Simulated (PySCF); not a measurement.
# CH6F2Si2 (SMILES C[SiH](F)[SiH2]F): HF/3-21G

What is the energy change on altering one bond length of CH6F2Si2 at HF/3-21G? Input form: a Python script.

The calculation is run with PySCF 2.14.0.

2 further runs of the same task are left out: 2 set aside as unsound or not needed.

### Step 1. The system as given

CH6F2Si2: 11 atoms, total charge 0, spin state singlet. SMILES: `C[SiH](F)[SiH2]F`. The shape is that of a PBE0-D4/def2-TZVP optimisation. This is one conformer, not always the lowest.

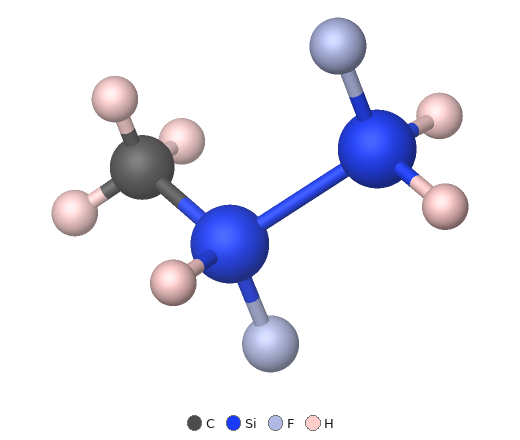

The structure, seen from a chosen angle (carbon dark grey, silicon blue, fluorine light blue, hydrogen pink).

### Step 2. The energy at HF/3-21G

Input file run.py:

```python
from pyscf import gto

mol = gto.M(
    atom='''
C     -2.215326    -1.586047     1.818483
Si     0.882124     0.006803     1.377610
F      3.126552    -1.973441     1.931678
Si     1.436192     1.458113    -2.793960
F     -0.863794     3.347461    -3.429097
H     -2.420928    -3.193070     0.539706
H     -2.428298    -2.259357     3.758476
H     -3.746193    -0.253223     1.426176
H      1.173331     2.118950     3.211401
H      3.835010     2.875218    -3.149229
H      1.344540    -0.649121    -4.652695
''',
    spin=0,
    basis='3-21g',
    unit='bohr',
    verbose=3,
    max_memory=1860,
)

mf = mol.RHF()
mf.conv_tol = 1e-10
mf.kernel()
if not mf.converged:
    mf = mf.newton().run(mf.mo_coeff, mf.mo_occ)

e_tot = mf.e_tot
print('E(%s) = %.9f' % ('HF', e_tot))
```

On the command line:

```
$ OMP_NUM_THREADS=1 python run.py
```

Output:

```text
converged SCF energy = -813.851907329771
E(HF) = -813.851907330
```

Run time: 1.3 s. Hardware: 1 thread of Intel Xeon Platinum 8259CL at 2.50GHz (Skylake/Cascade Lake), shared host; peak memory 0.14 GiB.

### Step 3. The distorted shape

Input file job.py:

```python
from pyscf import gto

molecule = gto.M(
    atom='''
C     -4.134333    -2.719703     2.102691
Si    -1.036883    -1.126853     1.661818
F      1.207544    -3.107097     2.215885
Si    -0.482816     0.324457    -2.509753
F     -2.782801     2.213805    -3.144890
H     -4.339936    -4.326726     0.823913
H     -4.347306    -3.393013     4.042684
H     -5.665201    -1.386879     1.710384
H     -0.745676     0.985294     3.495608
H      3.835010     2.875218    -3.149229
H     -0.574467    -1.782777    -4.368487
''',
    verbose=3,
    max_memory=1860,
    charge=0,
    basis='3-21g',
    unit='bohr',
)

calc0 = molecule.RHF()
calc0.conv_tol = 1e-10
calc0.kernel()
if not calc0.converged:
    calc0 = calc0.newton().run(calc0.mo_coeff, calc0.mo_occ)

energy = calc0.e_tot
print('E(%s) = %.9f' % ('HF', energy))
```

On the command line:

```
$ OMP_NUM_THREADS=1 python job.py
```

Output:

```text
converged SCF energy = -813.714517837592
E(HF) = -813.714517838
```

Wall time 1.3 s (1 thread of Intel Xeon Platinum 8259CL at 2.50GHz (Skylake/Cascade Lake), shared host); peak memory 0.14 GiB.

### Step 4. Results

At HF/3-21G:

| quantity | value |
| --- | --- |
| first shape: total energy | -813.85191 Eh |
| first shape: dipole moment | 0.89 D |
| first shape: HOMO energy | -11.00 eV |
| first shape: LUMO energy | 2.73 eV |
| first shape: HOMO–LUMO gap | 13.73 eV |
| distorted shape: total energy | -813.71452 Eh |
| distorted shape: dipole moment | 2.83 D |
| distorted shape: HOMO energy | -9.04 eV |
| distorted shape: LUMO energy | 0.37 eV |
| distorted shape: HOMO–LUMO gap | 9.41 eV |
| energy change with the Si4–H10 bond stretched from 1.486 to 2.675 Å | 3.739 eV |

What this shows: One bond (distorted shape) is far stretched, which a spin-restricted single reference describes badly; a broken-symmetry solution may lie lower. With the Si4–H10 bond stretched from 1.486 to 2.675 Å the energy rises by 3.74 eV (361 kJ/mol). The first shape isn't relaxed at this level, so the change isn't measured from a minimum. A restricted reference can't describe the breaking bond well at this length. Mulliken charges (distorted shape) run from -1.13 on C1 to +1.18 on Si2.
